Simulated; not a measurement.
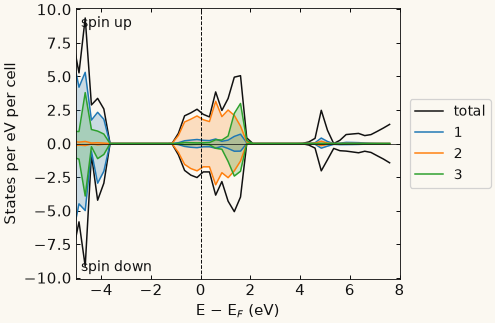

Density of states. Energies are counted from the Fermi level. The partial curves are projected on Löwdin-orthogonalised atomic shells. Spin-down states are drawn negative.

The material is NiBiF3, space group P1 (No. 1), 10 atoms in the cell.

Method: DFT with PBE, PAW plane waves, Ueff = 5.87 eV on Ni d, spin-polarised, 4×4×4 k mesh, 420 eV cutoff, Gaussian smearing of 0.03 eV.

**Assign each number in the legend. The candidates: Bi 6p, F 2p, Ni 3d.**

1 is F 2p; 2 is Bi 6p; 3 is Ni 3d.

**What is the density of states at the Fermi level?**

It is a metal. The density of states at the Fermi level is about 4.7 per eV and cell (mean within 0.25 eV), or 0.47 per atom.

The structure was built from a prototype or by substitution, so it need not be a known phase. The atoms aren't at rest in this cell (largest force 3.6 eV/Å), so the relaxed material can differ. The cell is at 10 GPa in this functional. Spin-orbit coupling is left out, which matters for Bi.

The run behind this (10 atoms in its input) took 1.9 min of wall time on 2 threads (processor not recorded). Launch command: `dft run input.yaml --threads 2 --pin off --max-ram 5120MiB --backend cpu --events-out ev --progress --plain --runs-dir out`. The program was a development build.
